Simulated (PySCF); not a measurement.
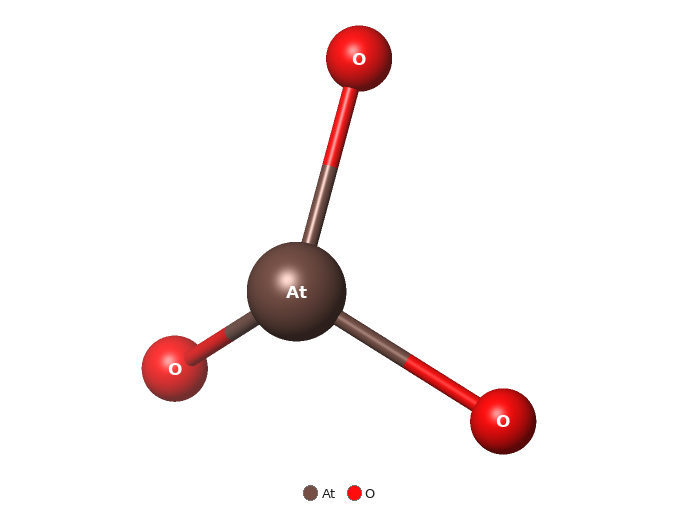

The picture shows a molecular structure as a ball-and-stick model.

State: charge −1, singlet. Computed geometry: PBE0/def2-SVPD with core potentials optimisation.

Q: What is the molecular formula?

A: AtO3(-), 4 atoms: 1 astatine and 3 oxygen.

Q: How many bonds of each kind are drawn?

A: 3 At–O. Sticks follow a distance rule.

Q: How many sets of symmetry-equivalent atoms are there?

A: 2: 1 At, 3 O.

Q: What is the point group of this geometry?

A: C3v.

Run time: the run behind this (4 atoms in its input) needed 18 s of wall time on 4 threads (processor not recorded).
